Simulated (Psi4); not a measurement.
## Single-point calculation, with input and output: N$_{2}$O

- system: N$_{2}$O, SMILES N#[N+][O-]
- method: MP2/aug-cc-pVTZ, RHF, DKH2 (Psi4 1.11)

The geometry comes from this level: PBE0-D4/def2-TZVP.

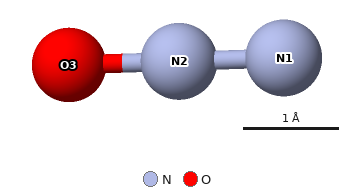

*The structure as given in the input (ball-and-stick view, seen at a tilt; atoms are numbered from 1 in the order of the input).*

The input (calc.py)
```python
import psi4

psi4.set_memory('1600 MB')
psi4.set_num_threads(1)
psi4.set_output_file('output.dat', False)

with open('n2o.xyz') as f:
    atoms = ''.join(f.readlines()[2:])
geom = psi4.geometry('0 1\n' + atoms + '')

options = {'reference': 'rhf', 'freeze_core': True, 'mp2_type': 'df', 'diis_max_vecs': 5, 'cachelevel': 0, 'relativistic': 'dkh', 'dkh_order': 2}
psi4.set_options(options)

E, wfn = psi4.energy("mp2/aug-cc-pVTZ", return_wfn=True)
print('E =', round(E, 9))
```

File n2o.xyz
```
3
N2O
N     -0.511700     1.001300    -0.167900
N     -0.008400     0.016500    -0.002800
O      0.520100    -1.017800     0.170700
```

Machine: 1 thread of AMD EPYC (Zen 5), 16 GiB of memory available, shared host.

Launch command:
```bash
python calc.py
```

Log
```
Psi4 1.11 release

Relativistic analytic gradients are not implemented yet, re-routing to finite differences.
    SCF Algorithm Type (re)set to DF.

   => Loading Basis Set <=

    Name: AUG-CC-PVTZ
    Role: ORBITAL
    Keyword: BASIS

         ---------------------------------------------------------
                                   SCF
                              RHF Reference
                        1 Threads,   1525 MiB Core
         ---------------------------------------------------------

  ==> Geometry <==

    Molecular point group: c1
    Full point group: C1v

    Geometry (in Angstrom), charge = 0, multiplicity = 1:

       Center              X                  Y                   Z               Mass
    ------------   -----------------  -----------------  -----------------  -----------------
         N            0.000031681980     0.000038850895     1.189253039876    14.003074004430
         N            0.000031681980     0.000038850895     0.071040206825    14.003074004430
         O           -0.000055473270    -0.000068025616    -1.103349409521    15.994914619570

  Running in c1 symmetry.

  Rotational constants: A = 391308416.38907  B =      0.42843  C =      0.42843 [cm^-1]
  Rotational constants: A = 11731131198536.79297  B =  12844.01759  C =  12844.01758 [MHz]
  Nuclear repulsion =   61.347861729966489

  Charge       = 0
  Multiplicity = 1
  Electrons    = 22
  Nalpha       = 11
  Nbeta        = 11

  ==> Algorithm <==

  SCF Algorithm Type is DF.
  DIIS enabled.
  MOM disabled.
  Fractional occupation disabled.
  Guess Type is SAD.
  Energy threshold   = 1.00e-08
  Density threshold  = 1.00e-08
  Integral threshold = 1.00e-12

  ==> Primary Basis <==

  Basis Set: AUG-CC-PVTZ
    Blend: AUG-CC-PVTZ
    Number of shells: 42
    Number of basis functions: 138
    Number of Cartesian functions: 165
    Spherical Harmonics?: true
    Max angular momentum: 3

   => Loading Basis Set <=

    Name: (AUG-CC-PVTZ AUX)
    Role: JKFIT
    Keyword: DF_BASIS_SCF

   => Loading Basis Set <=

    Name: (AUG-CC-PVTZ AUX)
    Role: DECON
    Keyword: BASIS_RELATIVISTIC

  ==> Integral Setup <==

  DFHelper Memory: AOs need 0.049 GiB; user supplied 1.118 GiB.
  SCF_SUBTYPE=INCORE selected. In-core MEM_DF algorithm will be used.
  Using in-core AOs.

  ==> MemDFJK: Density-Fitted J/K Matrices <==

    J tasked:                   Yes
    K tasked:                   Yes
    wK tasked:                   No
    Memory [MiB]:              1144
    Algorithm:                 Core
    Schwarz Cutoff:           1E-12
    Mask sparsity (%):       0.0000
    Fitting Condition:        1E-10

   => Auxiliary Basis Set <=

  Basis Set: (AUG-CC-PVTZ AUX)
    Blend: AUG-CC-PVTZ-JKFIT
    Number of shells: 90
    Number of basis functions: 312
    Number of Cartesian functions: 393
    Spherical Harmonics?: true
    Max angular momentum: 4

    Computing 2-order Douglas-Kroll-Hess integrals.
    Adding Douglas-Kroll-Hess corrections to the potential integrals.
  Minimum eigenvalue in the overlap matrix is 4.4250875064E-05.
  Reciprocal condition number of the overlap matrix is 6.7613164537E-06.
    Using symmetric orthogonalization.

  ==> Pre-Iterations <==

  SCF Guess: Superposition of Atomic Densities via on-the-fly atomic UHF (no occupation information).

   -------------------------
    Irrep   Nso     Nmo
   -------------------------
     A        138     138
   -------------------------
    Total     138     138
   -------------------------

  ==> Iterations <==

                           Total Energy        Delta E     RMS |[F,P]|

   @DF-RHF iter SAD:  -183.23987287040069   -1.83240e+02   0.00000e+00
   @DF-RHF iter   1:  -183.78202013759838   -5.42147e-01   3.26942e-03 ADIIS/DIIS
   @DF-RHF iter   2:  -183.81387323794820   -3.18531e-02   2.60428e-03 ADIIS/DIIS
   @DF-RHF iter   3:  -183.85593473524003   -4.20615e-02   2.87163e-04 ADIIS/DIIS
   @DF-RHF iter   4:  -183.85670285314134   -7.68118e-04   2.11751e-04 ADIIS/DIIS
   @DF-RHF iter   5:  -183.85704827471588   -3.45422e-04   4.51729e-05 DIIS
   @DF-RHF iter   6:  -183.85709941468377   -5.11400e-05   1.36788e-05 DIIS
   @DF-RHF iter   7:  -183.85710294601435   -3.53133e-06   2.81887e-06 DIIS
   @DF-RHF iter   8:  -183.85710305533922   -1.09325e-07   5.58658e-07 DIIS
   @DF-RHF iter   9:  -183.85710305945065   -4.11143e-09   2.04393e-07 DIIS
   @DF-RHF iter  10:  -183.85710305983022   -3.79572e-10   5.52356e-08 DIIS
   @DF-RHF iter  11:  -183.85710305985972   -2.95017e-11   1.86143e-08 DIIS
   @DF-RHF iter  12:  -183.85710305986396   -4.23483e-12   4.91884e-09 DIIS
  Energy and wave function converged.

  ==> Post-Iterations <==

    Orbital Energies [Eh]
    ---------------------

    Doubly Occupied:

       1A    -20.670290     2A    -15.850936     3A    -15.701469
       4A     -1.624406     5A     -1.431992     6A     -0.834414
       7A     -0.768810     8A     -0.768810     9A     -0.698074
      10A     -0.492057    11A     -0.492057

    Virtual:

      12A      0.066969    13A      0.085449    14A      0.107120
      15A      0.107120    16A      0.146588    17A      0.147185
      18A      0.147185    19A      0.177430    20A      0.177430
      21A      0.224394    22A      0.244351    23A      0.244351
      24A      0.293629    25A      0.297870    26A      0.390755
      27A      0.390755    28A      0.446615    29A      0.497691
      30A      0.530726    31A      0.530726    32A      0.549893
      33A      0.549893    34A      0.595765    35A      0.625487
      36A      0.625487    37A      0.739493    38A      0.739493
      39A      0.765145    40A      0.798568    41A      0.835590
      42A      0.835590    43A      0.866896    44A      0.866896
      45A      1.013979    46A      1.031369    47A      1.031369
      48A      1.102780    49A      1.252337    50A      1.300303
      51A      1.300303    52A      1.339163    53A      1.339163
      54A      1.377331    55A      1.377331    56A      1.418726
      57A      1.473076    58A      1.473076    59A      1.531119
      60A      1.531119    61A      1.596193    62A      1.662090
      63A      1.662090    64A      1.773991    65A      1.773991
      66A      1.892259    67A      1.892259    68A      1.905499
      69A      1.927690    70A      2.150403    71A      2.150403
      72A      2.219267    73A      2.219267    74A      2.226849
      75A      2.226849    76A      2.244611    77A      2.244611
      78A      2.427173    79A      2.491195    80A      2.491195
      81A      2.637394    82A      2.805039    83A      2.805039
      84A      2.939173    85A      2.973335    86A      2.973335
      87A      3.000952    88A      3.000952    89A      3.258538
      90A      3.721865    91A      3.721865    92A      3.739503
      93A      4.342823    94A      4.409360    95A      4.409360
      96A      4.418060    97A      4.418060    98A      4.512581
      99A      4.614004   100A      4.614004   101A      4.643403
     102A      4.643403   103A      4.905312   104A      4.907667
     105A      4.907667   106A      4.919862   107A      4.919862
     108A      4.994167   109A      4.994167   110A      5.222622
     111A      5.263016   112A      5.263016   113A      5.400523
     114A      5.400523   115A      5.622791   116A      5.622791
     117A      5.675540   118A      5.675540   119A      6.109317
     120A      6.504117   121A      6.504117   122A      6.513065
     123A      6.716215   124A      6.716215   125A      6.844700
     126A      6.844700   127A      6.900742   128A      7.250354
     129A      7.250354   130A      7.608224   131A      7.608224
     132A      7.780680   133A      8.213537   134A      8.213537
     135A      8.671587   136A     13.163372   137A     16.166872
     138A     20.093724

    Final Occupation by Irrep:
              A
    DOCC [    11 ]
    NA   [    11 ]
    NB   [    11 ]

  @DF-RHF Final Energy:  -183.85710305986396

   => Energetics <=

    Nuclear Repulsion Energy =             61.3478617299664890
    One-Electron Energy =                -371.7433042483411327
    Two-Electron Energy =                 126.5383394585106771
    Total Energy =                       -183.8571030598639595

Computation Completed

Properties will be evaluated at   0.000000,   0.000000,   0.000000 [a0]

Properties computed using the SCF density matrix

 Multipole Moments:

 ------------------------------------------------------------------------------------
     Multipole            Electronic (a.u.)      Nuclear  (a.u.)        Total (a.u.)
 ------------------------------------------------------------------------------------

 L = 1.  Multiply by 2.5417464519 to convert [e a0] to [Debye]
 Dipole X            :          0.0000336           -0.0000005            0.0000332
 Dipole Y            :          0.0000412           -0.0000006            0.0000407
 Dipole Z            :          0.2344446           -0.0089621            0.2254825
 Magnitude           :                                                    0.2254825

 ------------------------------------------------------------------------------------

	total time  =          0 seconds =       0.00 minutes

  //>>>>>>>>>>>>>>>>>>>>>>>>>>>>>>>>>>>//
  //               DFMP2               //
  //<<<<<<<<<<<<<<<<<<<<<<<<<<<<<<<<<<<//

   => Loading Basis Set <=

    Name: (AUG-CC-PVTZ AUX)
    Role: RIFIT
    Keyword: DF_BASIS_MP2

	 --------------------------------------------------------
	                          DF-MP2
	      2nd-Order Density-Fitted Moller-Plesset Theory
	              RMP2 Wavefunction,   1 Threads

	 --------------------------------------------------------

   => Auxiliary Basis Set <=

  Basis Set: (AUG-CC-PVTZ AUX)
    Blend: AUG-CC-PVTZ-RI
    Number of shells: 84
    Number of basis functions: 318
    Number of Cartesian functions: 408
    Spherical Harmonics?: true
    Max angular momentum: 4

	 --------------------------------------------------------
	                 NBF =   138, NAUX =   318
	 --------------------------------------------------------
	   CLASS    FOCC     OCC    AOCC    AVIR     VIR    FVIR
	   PAIRS       3      11       8     127     127       0
	 --------------------------------------------------------

	-----------------------------------------------------------
	 ==================> DF-MP2 Energies <====================
	-----------------------------------------------------------
	 Reference Energy          =    -183.8571030598639595 [Eh]
	 Singles Energy            =      -0.0000000000000000 [Eh]
	 Same-Spin Energy          =      -0.1755205915735873 [Eh]
	 Opposite-Spin Energy      =      -0.4749000128526445 [Eh]
	 Correlation Energy        =      -0.6504206044262318 [Eh]
	 Total Energy              =    -184.5075236642902041 [Eh]
	-----------------------------------------------------------
	 ================> DF-SCS-MP2 Energies <==================
	-----------------------------------------------------------
	 SCS Same-Spin Scale       =       0.3333333333333333 [-]
	 SCS Opposite-Spin Scale   =       1.2000000000000000 [-]
	 SCS Same-Spin Energy      =      -0.0585068638578624 [Eh]
	 SCS Opposite-Spin Energy  =      -0.5698800154231735 [Eh]
	 SCS Correlation Energy    =      -0.6283868792810359 [Eh]
	 SCS Total Energy          =    -184.4854899391449976 [Eh]
	-----------------------------------------------------------

	total time  =          0 seconds =       0.00 minutes
```

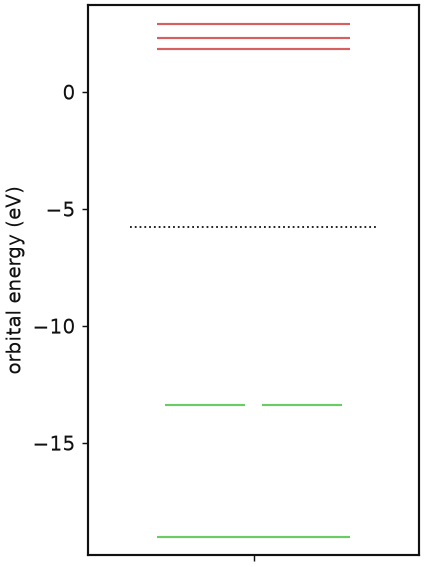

*Orbital energies near the frontier (SCF reference); the dotted line parts filled from empty levels, and levels within 0.02 eV of each other stand side by side.*

Highest filled −13.39 eV, lowest empty 1.82 eV, 15.21 eV apart.

Summary

```json
{"quantity": "outcome", "value": "converged"}
{"quantity": "total energy", "value": "−184.507524 hartree"}
{"quantity": "SCF energy", "value": "−183.857103 hartree"}
{"quantity": "MP2 energy", "value": "−184.507524 hartree"}
{"quantity": "correlation energy", "value": "−0.650421 hartree"}
{"quantity": "basis functions", "value": "138"}
{"quantity": "HOMO of the SCF reference", "value": "−13.39 eV"}
{"quantity": "LUMO of the SCF reference", "value": "1.82 eV"}
{"quantity": "wall time", "value": "1.4 s"}
{"quantity": "peak memory", "value": "0.26 GiB"}
```

Settings chosen away from the usual ones: diis_max_vecs set to 5; cachelevel set to 0.
